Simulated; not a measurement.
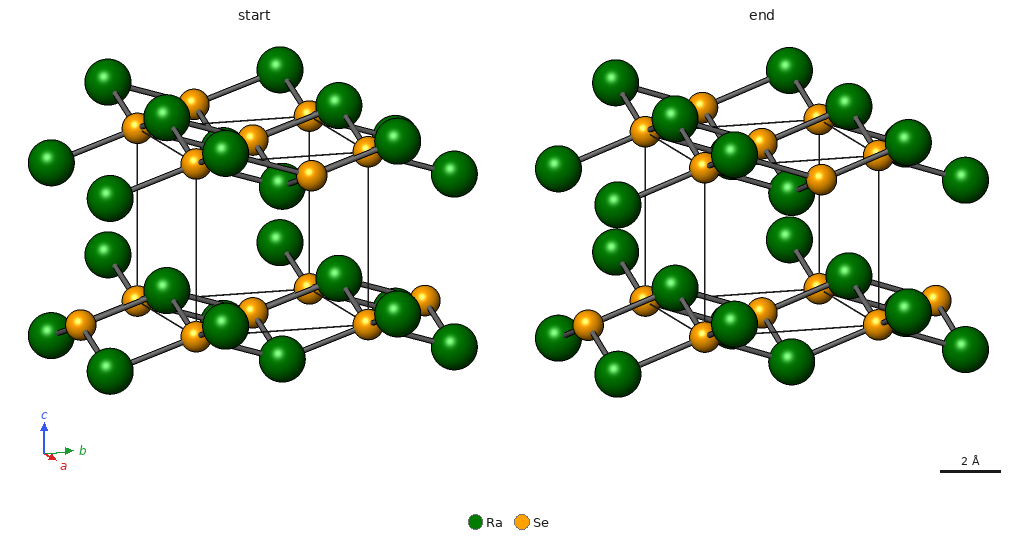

The structure of a crystal of RaSe (built on the PbO type) (coarse preliminary run) before (left) and after (right) a relaxation, at one scale.

Style: ball-and-stick. Shown: the cell of the calculation, slightly off an axis.

Case: volume 56.322 Å^3/atom.

Theory: DFT PBE, scalar-relativistic, plane waves, PAW.

Input
```yaml
crystal:
  lattice:
    - [6.1444224026, 0.0, 0.0]
    - [0.0, 6.1444224026, 0.0]
    - [0.0, 0.0, 5.9672787816]
  atoms:
    - { symbol: Ra, position: [0.5, 0.0, 0.1644180344] }
    - { symbol: Ra, position: [0.0, 0.5, 0.8355819656] }
    - { symbol: Se, position: [0.0, 0.0, 0.0] }
    - { symbol: Se, position: [0.5, 0.5, 0.0] }
basis:
  ecutwfc: 600
  ecutrho_ratio: 5
kpoints:
  mp_grid: { grid: [4, 4, 4] }
hamiltonian:
  xc: pbe
scf:
  occupations: { method: gaussian, width: 0.05 }
output:
  forces: true
  stress: true
  eigenvalues: true
relax:
  f_tol: 0.04
  max_steps: 40
  cell: { stress_tol: 0.4, fix: [volume] }
```

Question: What changed between the two?

Answer: The largest moves relative to the cell, 0.11 Å, are those of Ra1 and Ra2. Ra2 goes along −c. Se stays in place. The drawn cell changes at constant volume: a = b 6.144 → 6.206 Å (+1.0 %), c 5.967 → 5.849 Å (−2.0 %). Some distances before and after: Ra1–Se3 3.225 → 3.282 Å. Bond angles that change, for instance: Se3–Ra1–Se3 144.6° → 142.0°, Ra1–Se3–Ra1 144.6° → 142.0°. The space group stays P4/nmm (No. 129). After 2 accepted moves (3 points after the start) the energy has fallen by 10.8 meV per atom. Largest force component: 0.25 eV/Å at the start, 0.015 eV/Å at the end. The pressure goes from 0.51 to −0.65 GPa. The SCF was repeated once at an unchanged geometry on a basis and grid sized afresh for the cell, which shifted the energy by less than 0.05 meV per atom at most.

Cost: the PBE fixed-volume relaxation behind this (4 atoms in its input) took 86 s of wall time on 2 threads (processor not recorded). The program was a development build.
